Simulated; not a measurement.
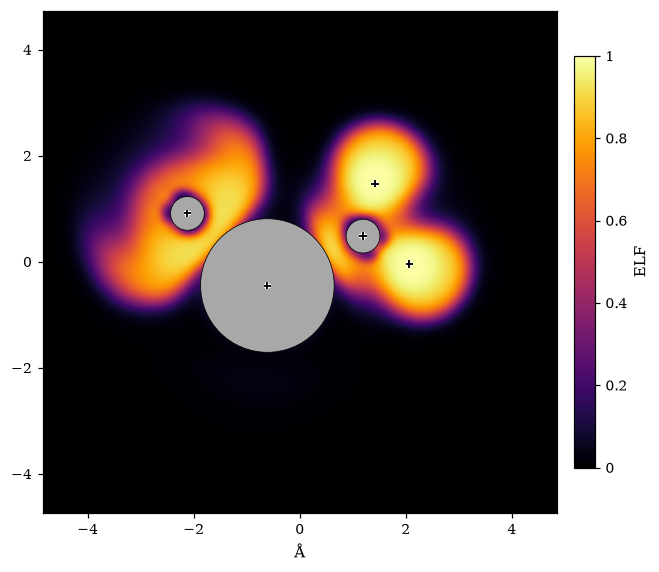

The ELF on a plane through atoms (crosses mark nuclei in the plane; grey discs cover the cores).

Theory: isolated molecule in a Gaussian basis; Kohn-Sham density functional theory, functional PBE0.

Candidates:
A. C$_{2}$H$_{10}$N$_{2}$Zr
B. C$_{2}$H$_{6}$ClNOW
C. GeH$_{8}$O$_{2}$Si$_{2}$

**Which candidate gave the map?**

Candidate A: C$_{2}$H$_{10}$N$_{2}$Zr on the plane of atoms N3, Zr5 and N4, which holds N, Zr and H. Zr–N (2.03 Å): the ELF peaks at about 0.90 in the valence shell of N, 0.6 Å from its nucleus, and is about 0.30 at the midpoint. N–H (1.02 Å): the ELF climbs to about 1 towards the hydrogen, as it does in any bond to H: a covalent bond by its length.

Time and hardware: 3 timed runs behind this (inputs of 12 to 15 atoms) took 5.4 to 13 s of wall time each, on 2 threads of various Arm Neoverse and Intel Xeon processors. The hosts were shared with other jobs. The program was a development build.
